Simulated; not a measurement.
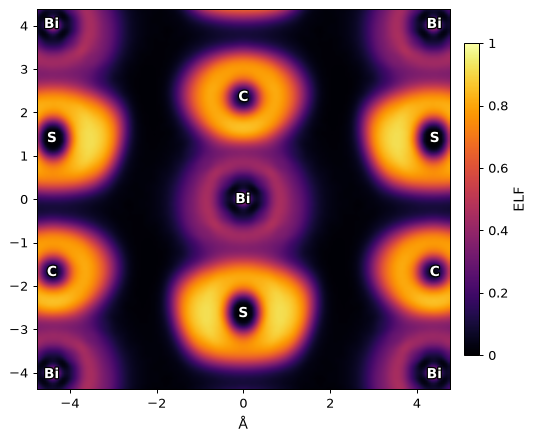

The picture shows: Bi2CS3. Electron localisation function on the (100) plane of the conventional cell.

Space group Amm2; a structure generated by program, which may or may not match a known phase.

Level of theory: DFT PBE, scalar-relativistic, plane waves, PAW.

In a PAW calculation such maps are meaningful between the atoms, not at the nuclei.

Question: What do the fields say about this system?

Answer: Atoms in the plane: Bi, C and S.
Bi–C (2.35 Å): the ELF peaks at about 0.85 in the valence shell of C, 0.7 Å from its nucleus, and is about 0.40 at the midpoint.
Bi–S (2.63 Å): the ELF peaks at about 0.80 in the valence shell of S, 0.8 Å from its nucleus, and drops to about 0.35 between the two atoms.
The ELF also peaks beside S, away from the bonds: lone-pair regions.
The features right at Bi lie inside the PAW spheres, where the map follows smoothed inner orbitals and isn't to be read closely.

Run time: the PBE single point behind this (6 atoms in its input) needed 6.2 min of wall time on one thread of Intel Xeon at 2.5 GHz (Skylake/Cascade Lake), with a peak memory of 0.84 GiB. The host was shared with other jobs. The program was a development build.
